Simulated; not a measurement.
C$_{2}$H$_{9}$NSi and related structures: several calculations on one system

### Relaxation

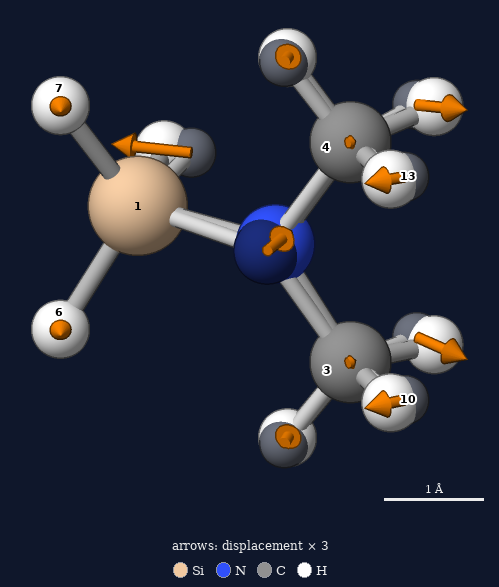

A relaxation of C2H9NSi. The starting structure is drawn faded, the final one solid; orange arrows show the displacements, 3 times their true length. The two geometries are superimposed by the best rigid fit.

Style: ball-and-stick. Shown at a tilt.



The calculation used RKS PBE0-D4/def2-TZVP. Settings: force threshold 0.005 eV/Å; at most 200 steps.

Atoms of which element are displaced furthest, and by how much?

Hydrogen: up to 0.28 Å, against 0.20 Å for nitrogen.

Describe the change and its energy.

The largest move after the best rigid fit is that of an H atom, 0.28 Å. Largest moves by element: H 0.28 Å, N 0.20 Å, C 0.04 Å, Si 0.02 Å. Some distances before and after: N–Si 1.753 → 1.717 Å, C–N 1.458 → 1.442 Å, H–Si 1.492 → 1.497 Å, H–Si 1.482 → 1.487 Å. Among the angles between lasting bonds that change: Si–N–C 116.0° → 121.0°, N–Si–H 111.7° → 115.4°, H–Si–H 109.2° → 107.2°. The energy falls by 1.07 kcal/mol in 7 accepted moves (8 points after the start). Largest force component: 0.72 eV/Å at the start, 0.0018 eV/Å at the end. The line search rejected the trial step at point 3 of the run, counted from 0.

### Relaxation

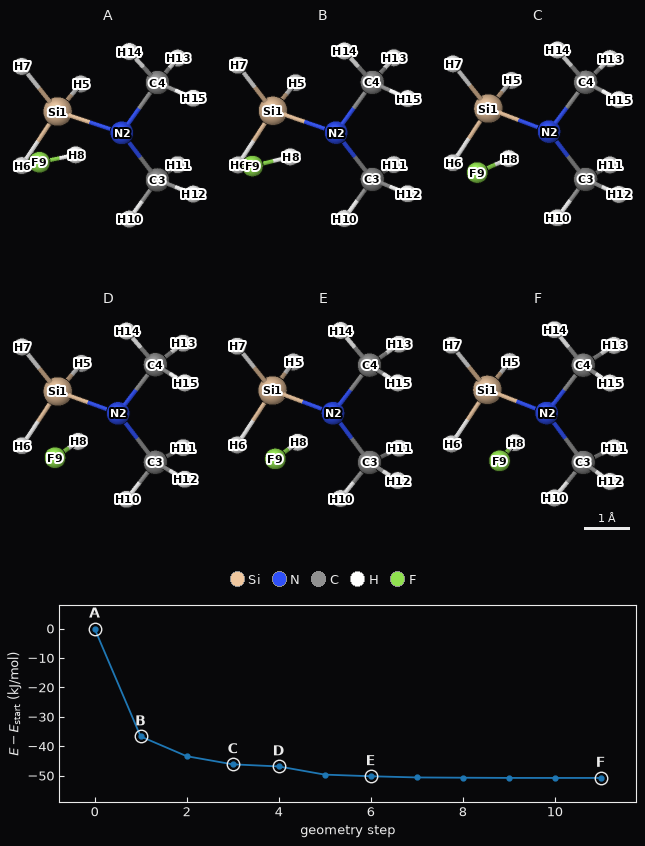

Frames of a relaxation of C$_{2}$H$_{10}$FNSi (started from a transition state, displaced along its imaginary mode), marked on the history of the run. Style: ball-and-stick. Shown at a tilt.

All numbers below come from RKS PBE0-D4/def2-TZVP.

Input file:
```yaml
crystal:
  periodic: [false, false, false]
  atoms:
    - {symbol: Si, position_ang: [-0.513246, 1.444222, -0.147280]}
    - {symbol: N, position_ang: [0.133615, -0.192621, 0.116292]}
    - {symbol: C, position_ang: [-0.880772, -1.183185, 0.416851]}
    - {symbol: C, position_ang: [1.072746, -0.623317, -0.900107]}
    - {symbol: H, position_ang: [-1.315588, 1.371608, -1.368357]}
    - {symbol: H, position_ang: [-1.385009, 1.833142, 0.991734]}
    - {symbol: H, position_ang: [0.604064, 2.403231, -0.349179]}
    - {symbol: H, position_ang: [0.767273, 0.432940, 1.321927]}
    - {symbol: F, position_ang: [0.974177, 1.074782, 1.902038]}
    - {symbol: H, position_ang: [-1.473043, -0.866847, 1.278357]}
    - {symbol: H, position_ang: [-1.551862, -1.337351, -0.432353]}
    - {symbol: H, position_ang: [-0.416232, -2.140307, 0.664861]}
    - {symbol: H, position_ang: [0.587425, -0.724604, -1.874475]}
    - {symbol: H, position_ang: [1.889065, 0.096921, -0.988694]}
    - {symbol: H, position_ang: [1.507585, -1.588817, -0.631714]}
basis:
  gaussian: {orbitals: def2-TZVP}
hamiltonian: {xc: pbe0, dispersion: d4}
relax: {f_tol: 0.005, max_steps: 200}
```

Launched with:
```bash
dft run in.yaml --threads 8 --pin off --events-out ev --progress --plain --max-ram 19148MiB
```

What happens along the run?

Answer. Over 11 geometry steps the energy falls by 50.7 kJ/mol. The largest force component goes from 4.1 to 0.004 eV/Å. The largest move after the best rigid fit is that of F9, 1.03 Å. By element the largest moves are F 1.03 Å, H 0.34 Å, Si 0.23 Å, N 0.18 Å, C 0.09 Å. Some distances before and after: Si1–F9 2.559 → 3.546 Å, Si1–H8 2.196 → 2.703 Å, N2–H8 1.499 → 1.639 Å, H8–F9 0.890 → 0.964 Å. Bond angles that change, for instance: N2–Si1–H5 106.1° → 111.7°, N2–Si1–H6 109.9° → 107.4°, Si1–N2–C3 113.9° → 116.0°. From step 0 to 1: F9 moves most (0.19 Å), energy −36.6 kJ/mol. From step 1 to 3: F9 moves most (0.39 Å), energy −9.47 kJ/mol. From step 3 to 4: F9 moves most (0.20 Å), energy −0.71 kJ/mol. From step 4 to 6: F9 moves most (0.13 Å), energy −3.34 kJ/mol. From step 6 to 11: F9 moves most (0.22 Å), energy −0.58 kJ/mol.

```json
{"step": "0", "E − E(0), kJ/mol": "0.00", "largest force component, eV/Å": "4.0750"}
{"step": "1", "E − E(0), kJ/mol": "-36.64", "largest force component, eV/Å": "0.7999"}
{"step": "2", "E − E(0), kJ/mol": "-43.35", "largest force component, eV/Å": "0.4304"}
{"step": "3", "E − E(0), kJ/mol": "-46.12", "largest force component, eV/Å": "0.5711"}
{"step": "4", "E − E(0), kJ/mol": "-46.83", "largest force component, eV/Å": "0.8072"}
{"step": "5", "E − E(0), kJ/mol": "-49.61", "largest force component, eV/Å": "0.2022"}
{"step": "6", "E − E(0), kJ/mol": "-50.17", "largest force component, eV/Å": "0.0625"}
{"step": "7", "E − E(0), kJ/mol": "-50.57", "largest force component, eV/Å": "0.0896"}
{"step": "8", "E − E(0), kJ/mol": "-50.66", "largest force component, eV/Å": "0.0647"}
{"step": "9", "E − E(0), kJ/mol": "-50.73", "largest force component, eV/Å": "0.0533"}
{"step": "10", "E − E(0), kJ/mol": "-50.74", "largest force component, eV/Å": "0.0086"}
{"step": "11", "E − E(0), kJ/mol": "-50.74", "largest force component, eV/Å": "0.0040"}
```

### Reaction

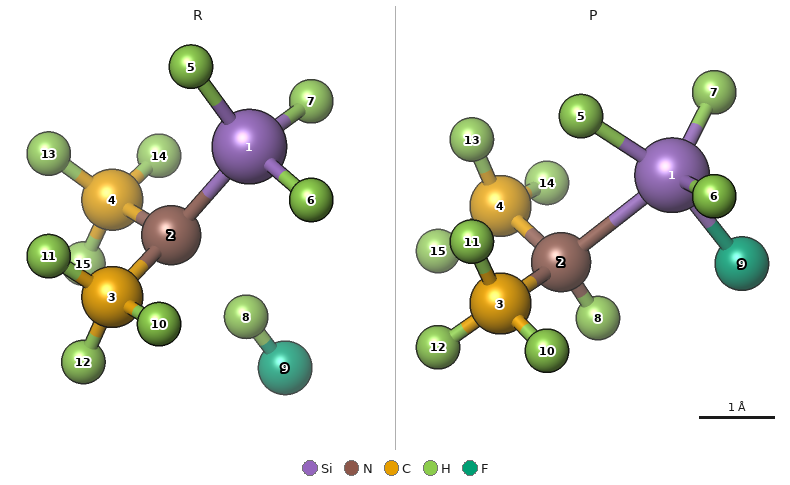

Reactant (R) and product (P) of one elementary step of C₂H₁₀FNSi. A ball-and-stick model, seen from a free direction.

Stationary points at PBE0-D4/def2-TZVP, single-point energies with CCSD(T)/CBS, r2SCAN-D4, wB97X-V, PBE0-D4 (def2-TZVPP where no basis is named). The energies are electronic, without zero-point or thermal terms, and both ends are the relaxed geometries reached downhill from the saddle, with any fragments still in contact. CCSD(T)/CBS stands for a frozen-core estimate: MP2 correlation extrapolated from def2-TZVPP and def2-QZVPP, CCSD(T) minus MP2 from the smaller set.

R:
```xyz
15

Si   -0.6461    1.5214   -0.3116
N     0.0497   -0.0451    0.0545
C    -0.8944   -1.0906    0.4326
C     1.0561   -0.5315   -0.8824
H    -1.4721    1.4828   -1.5532
H    -1.5048    1.9039    0.8338
H     0.4752    2.4713   -0.5011
H     0.9158    0.1671    1.4293
F     1.4455    0.2113    2.2339
H    -1.6135   -0.7027    1.1564
H    -1.4453   -1.4855   -0.4313
H    -0.3580   -1.9188    0.9043
H     0.6115   -0.8960   -1.8179
H     1.7634    0.2651   -1.1202
H     1.6172   -1.3527   -0.4274
```

P:
```xyz
15

Si   -0.3407    1.6133    0.1805
N     0.2904   -0.3119    0.2981
C    -0.8490   -1.2179    0.4530
C     1.1078   -0.6571   -0.8663
H    -1.0239    1.0437   -1.0753
H    -1.6041    2.0279    0.8601
H     0.4818    2.6260   -0.5461
H     0.8612   -0.3296    1.1373
F     0.5801    1.7145    1.5891
H    -1.3721   -0.9896    1.3816
H    -1.5296   -1.0563   -0.3843
H    -0.5223   -2.2611    0.4633
H     0.5180   -0.4695   -1.7648
H     1.9952   -0.0245   -0.8886
H     1.4076   -1.7080   -0.8377
```

Q: Predict the saddle point between them and the barrier.

A: Counted by bonded pieces, R holds C₂H₉NSi + HF and P holds C₂H₁₀FNSi. From R over the saddle to P, bonds form: Si1–F9 (3.55 → 2.23 → 1.69 Å), N2–H8 (1.64 → 1.18 → 1.02 Å). A bond breaks: H8–F9 (0.96 → 1.24 → 2.11 Å). Bonds that stay but change much: Si1–N2 (1.75 → 1.84 → 2.03 Å). The saddle has one imaginary mode, 543i cm⁻¹. The end P keeps a soft imaginary mode of 100i cm⁻¹, so it isn't quite a minimum. With CCSD(T)/CBS the barrier is 13.4 kcal/mol from R and 18.4 kcal/mol from P, and P lies 5.0 kcal/mol below R.

```tsv
level	barrier from R (kcal/mol)	barrier from P (kcal/mol)	P less R (kcal/mol)
CCSD(T)/CBS	13.4	18.4	−5.0
r2SCAN-D4	10.8	16.7	−5.8
wB97X-V	12.3	17.7	−5.4
PBE0-D4	12.0	16.5	−4.5
```

Against CCSD(T)/CBS, wB97X-V comes closest on the barrier from R (−1.1 kcal/mol) and r2SCAN-D4 misses most (−2.5 kcal/mol).

Saddle geometry:

```xyz
15

Si   -0.4423    1.5105   -0.0139
N     0.1738   -0.2180    0.1651
C    -0.8738   -1.1991    0.4316
C     1.0896   -0.6365   -0.8920
H    -1.2462    1.3428   -1.2779
H    -1.4408    1.8688    1.0110
H     0.6245    2.4607   -0.3813
H     0.7024    0.2105    1.1314
F     0.8493    1.2491    1.7909
H    -1.4685   -0.8746    1.2867
H    -1.5319   -1.3146   -0.4355
H    -0.4245   -2.1677    0.6652
H     0.5701   -0.7127   -1.8524
H     1.8978    0.0905   -0.9834
H     1.5208   -1.6099   -0.6457
```

The saddle point in the same view, with dashed sticks for the bonds that form or break:

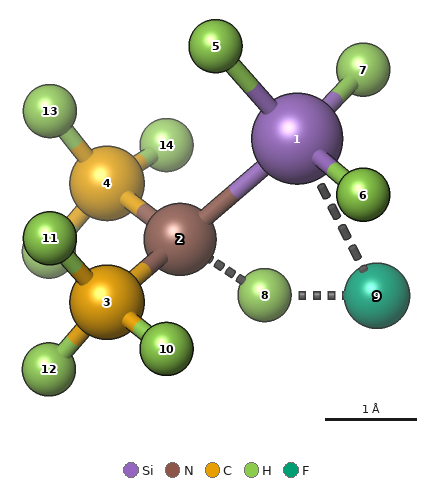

Wall time of the runs, where recorded: PBE0-D4/def2-TZVPP (3 runs, 15 atoms), 2 to 4.2 s each; r2SCAN-D4/def2-TZVPP (3 runs, 15 atoms), 2.4 to 4.7 s each; wB97X-V/def2-TZVPP (3 runs, 15 atoms), 4 to 8 s each; PBE0-D4/def2-TZVP relaxation (13 atoms), 13 s; PBE0-D4/def2-TZVP (15 atoms), 39 s; PBE0-D4/def2-TZVP vibrational analysis (3 runs, 15 atoms), 2.1 to 2.3 min each. They ran on 8 threads of AMD EPYC 7B13. Each time covers all that its run computed. The hosts were shared, and the program was a development build.
